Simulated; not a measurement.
# Transmission over the surface Brillouin zone: Σ5(210) grain boundary in fcc Ir with O (interstitial)

Electrons pass Σ5(210) grain boundary in fcc Ir with O (interstitial) along the stacking direction (PBE). Each point is one wave vector in the plane, which is kept on the way through; one spin is counted, at the Fermi level. The mesh has 18 × 18 points. Spin–orbit coupling is left out. The cell repeats in the plane, so there is one such atom to every 16 Å².

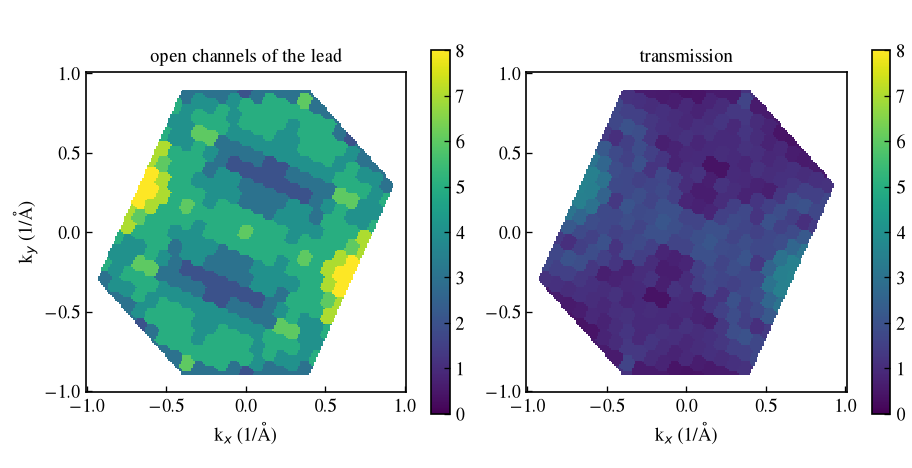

Averaged over the zone the lead offers 4.36 channels a cell and 1.4 pass, 31 %.

Unless a measurement is named, the values are calculated.

Cost of the run (SCF and transmission, PBE, Ir48O, 49 atoms, k-mesh 7×7×1, cutoff 420 eV): 19 min of wall time on 4 threads of Arm Neoverse V1, shared host.
